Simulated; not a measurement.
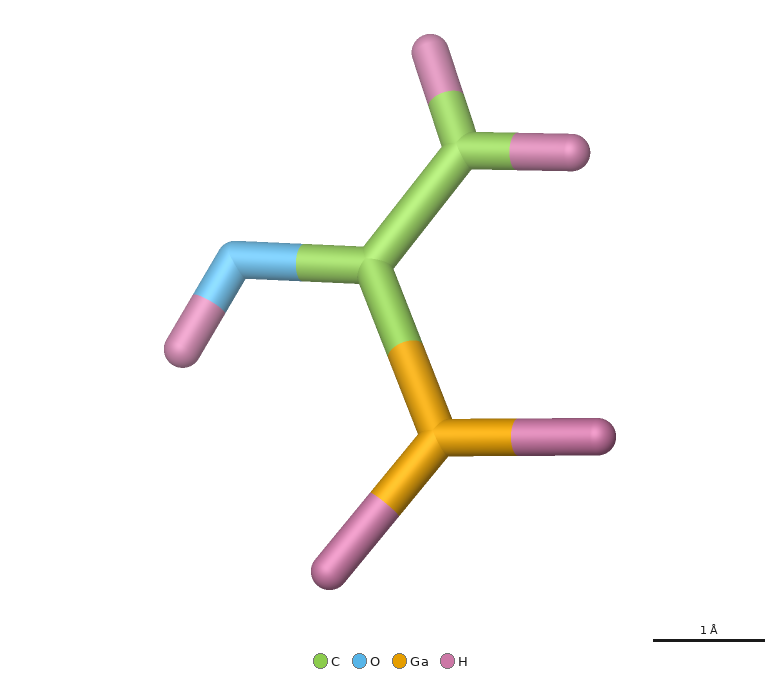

The picture shows the input geometry.

Input:

```yaml
crystal:
  periodic: [false, false, false]
  atoms:
    - {symbol: C, position_ang: [-0.178044, 1.328452, -0.662716]}
    - {symbol: C, position_ang: [0.315992, 0.132553, -0.325946]}
    - {symbol: O, position_ang: [1.452139, -0.304663, -0.947616]}
    - {symbol: Ga, position_ang: [-0.607119, -0.934063, 1.036517]}
    - {symbol: H, position_ang: [0.297409, 1.955878, -1.411856]}
    - {symbol: H, position_ang: [-1.076115, 1.697468, -0.185560]}
    - {symbol: H, position_ang: [1.691307, -1.170720, -0.610881]}
    - {symbol: H, position_ang: [0.006728, -2.336323, 1.405739]}
    - {symbol: H, position_ang: [-1.902287, -0.368591, 1.702329]}
basis:
  gaussian: {orbitals: def2-SVP}
hamiltonian: {xc: {name: revPBE}, dispersion: d3bj}
md: {timestep: 0.5 fs, n_steps: 50, ensemble: nvt_langevin, temperature: 700, initial_velocities: maxwell_boltzmann, friction: 0.01, seed: 683}
```

It was started with:

```sh
dft run in.yaml --threads 2 --pin off --events-out ev --progress --plain --max-ram 4352MiB
```

Result (its end):

```
mean field -56563.85709833 eV, -2078.6834080044 hartree, gradient 1.8e-5 eV, S^2 0.000000; 1 other end points of the search recorded, 0 dependent functions left out
the calculation of the forces begins
reference -56563.85714594 eV, -2078.6834097537 hartree; 28, 28 occupied and 71, 71 virtual orbitals, 1104 factors
md step    50: t =    25.00 fs  T =   478.0 K  F+E_penalty+E_count = -56564.23385118 eV  E_kin = 0.556060 eV  (30 SCF iters)
Total energy: -56564.23389878 eV, -2078.6972551654 hartree
Atom 0 at     0.092468     1.455242    -0.699361 Å, force    -3.515477    -0.507657     1.567575 eV/Å
Atom 1 at     0.367056     0.142334    -0.417915 Å, force     0.372973     0.408620     0.392425 eV/Å
Atom 2 at     1.647951    -0.158990    -0.813824 Å, force     0.637107    -1.698737     0.173694 eV/Å
Atom 3 at    -0.687759    -0.970817     1.038891 Å, force     0.933777     0.345323    -0.974007 eV/Å
Atom 4 at     0.841050     2.145187    -1.069650 Å, force     0.272312     0.376742    -0.454798 eV/Å
Atom 5 at    -0.992648     1.775770    -0.425539 Å, force     1.747470     0.040527    -0.489094 eV/Å
Atom 6 at     1.816363    -1.122256    -0.685829 Å, force    -0.064637     0.542899    -0.015527 eV/Å
Atom 7 at     0.139037    -2.202326     1.740434 Å, force    -0.334316     0.515596    -0.277064 eV/Å
Atom 8 at    -2.161362    -0.516951     1.351400 Å, force    -0.049210    -0.023312     0.076796 eV/Å
Dipole moment:    -0.030870    -0.279501     0.121657 e Å
```

The run converged.

Time and hardware: the run behind this (9 atoms in its input) took 61 s (wall time) on 2 threads of AMD EPYC 7B13. The host was shared, and the program was a development build.
